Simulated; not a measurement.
## C(110) slab, H on the bottom face, stepped (108 atoms): a reference run and its variants

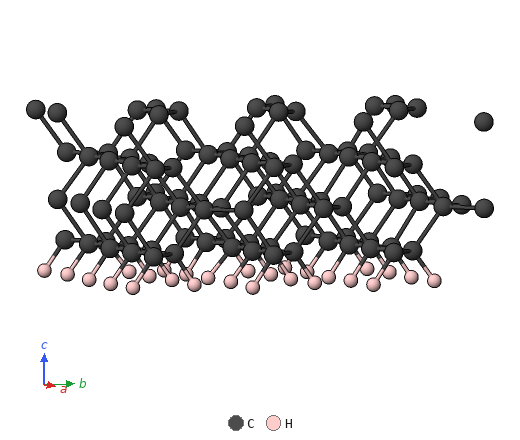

The cell (carbon dark grey, hydrogen pink). Bonds to atoms that aren't drawn are left out. Some periodic images of atoms are drawn too.

The cell holds 108 atoms: 84 C and 24 H. Its edges and angles: a = 10.089 Å, b = 10.701 Å, c = 14.673 Å, α = 90.0°, β = 90.0°, γ = 90.0°. It derives from C (diamond-structure). Diamond-structure C (a = 3.567 Å), (110) slab of 4 atomic planes, 4 x 3 surface cells, H on the broken bonds of the bottom face, 10 Å of vacuum; the top repeat layer removed from part of the cell (two steps); displaced by a Gaussian of 0.02 Å. Regions: slab, 84 atoms (84 C); hydrogen, 24 atoms (24 H). Vacuum lies along c.

Geometry: as in the input.

Reference run: Kohn-Sham DFT, PBE+D3(BJ), PAW (set soft_2), plane waves, cutoff 420 eV, Γ point, fermi-dirac smearing of 0.05 eV.

| Property | Result |
| --- | --- |
| r.m.s. force component | 1.51 eV/Å |
| SCF cycles | 13 |
| time | 21 s on 4 threads of Arm Neoverse V2, shared host |

In doubt: the hybrid run may have settled on a false gap or state (in some of the runs), so the values of those runs are not to be relied on; a hybrid run on one k-point (in some of the runs), which bears on gaps, levels and energies.

Q: Estimate how much each variant changes the results, and its time and memory.
- isolated slab (cell lengthened by the program)
- functional PBE0+D3(BJ)
- own harder PAW set (820 eV)
- cutoff 300 eV
- cutoff 500 eV

Differences are against the plane-wave reference (Kohn-Sham DFT, PBE+D3(BJ), PAW (set soft_2), plane waves), whose r.m.s. force component is 1.51 eV/Å. Energies are set beside the reference only for runs with its functional, potentials and electron count. Times are for 4 threads of Arm Neoverse V2, shared host. The reference's time includes grids, which some other runs skip.

| run | Δ force, r.m.s. (meV/Å) | share of r.m.s. force (%) | Δ energy (meV/atom) | cycles | time | host memory (GiB) |
| --- | --- | --- | --- | --- | --- | --- |
| reference | - | - | - | 13 | 21 s | 1.6 |
| isolated slab (cell lengthened by the program) | 25.3 | 1.68 | 4.65 | 13 | 51 s | 3.2 |
| functional PBE0+D3(BJ) | 333 | 22.1 | - | 86 | 36 min | 5.1 |
| own harder PAW set (820 eV) | 1.82 | 0.121 | - | 14 | 50 s | 3.7 |
| cutoff 300 eV | 56.8 | 3.76 | 91.6 | 13 | 15 s | 1.1 |
| cutoff 500 eV | 2.88 | 0.191 | -2.87 | 13 | 25 s | 1.9 |

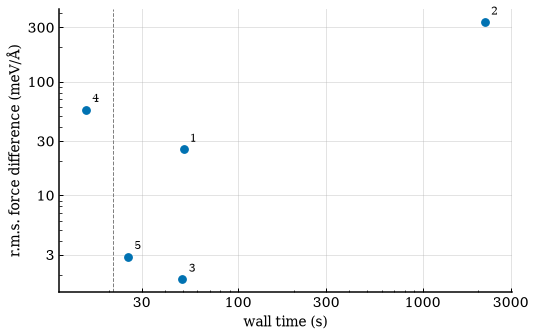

Force difference from the reference against wall time; the dashed line marks the reference's time. Points: 1 isolated slab (cell lengthened by the program); 2 functional PBE0+D3(BJ); 3 own harder PAW set (820 eV); 4 cutoff 300 eV; 5 cutoff 500 eV.

The change to own harder PAW set (820 eV) moves the forces by 1.8 meV/Å r.m.s. (0.12 %). Left aside here: functional PBE0+D3(BJ) (333 meV/Å). Among numerical settings the force difference runs from 2.9 meV/Å (cutoff 500 eV) to 57 meV/Å (cutoff 300 eV). The slab bears a dipole and has periodic images along its normal, so a spurious field crosses the vacuum. The main run has no spin polarisation, so any moments at edges, vacancies or dangling bonds can't form in it.

[Hosts, paths, dates, database ids (printed as entryN), source tags and the programs' standing remarks are cut or masked in the printed files.]
